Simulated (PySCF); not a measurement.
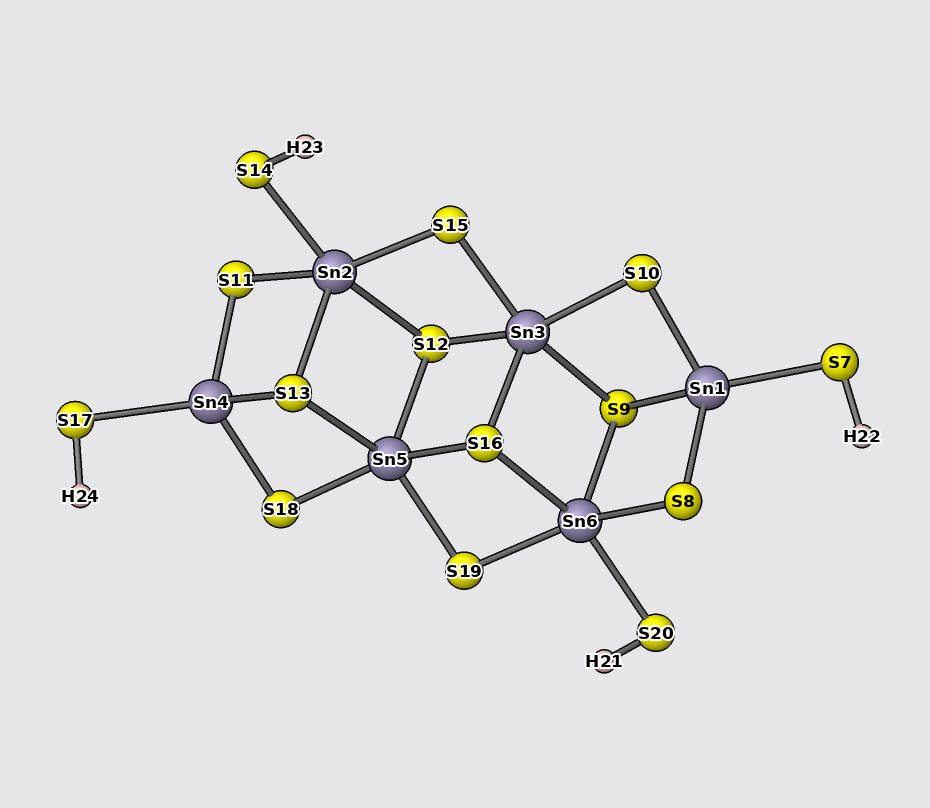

The questions are on Mulliken charges. The geometry was computed by an optimisation with GFN1-xTB. No frequency run is at hand to confirm it as a minimum. Properties computed with PBE/def2-SVP, gas phase, core potentials on Sn (PySCF 2.14.0).

Give the Mulliken charges atom by atom.

```csv
atom,value (e)
Sn1,0.51
Sn2,0.58
Sn3,0.61
Sn4,0.50
Sn5,0.61
Sn6,0.59
S7,−0.16
S8,−0.31
S9,−0.31
S10,−0.28
S11,−0.29
S12,−0.31
S13,−0.31
S14,−0.21
S15,−0.31
S16,−0.31
S17,−0.16
S18,−0.30
S19,−0.31
S20,−0.21
H21,0.08
H22,0.11
H23,0.08
H24,0.10
```

Mulliken values depend strongly on the basis set and can even reverse the polarity of a bond. The geometry is semi-empirical. Around Sn such bond lengths and angles can be off by a tenth of an ångström or more and by several degrees, and values that hang on the shape move with them.

Time and hardware: the TDDFT PBE/def2-SVP run behind this (24 atoms in its input) took 3 min of wall time on one thread of Arm Neoverse N1, with a peak memory of 0.59 GiB. The host was shared with other jobs, which can slow a run.
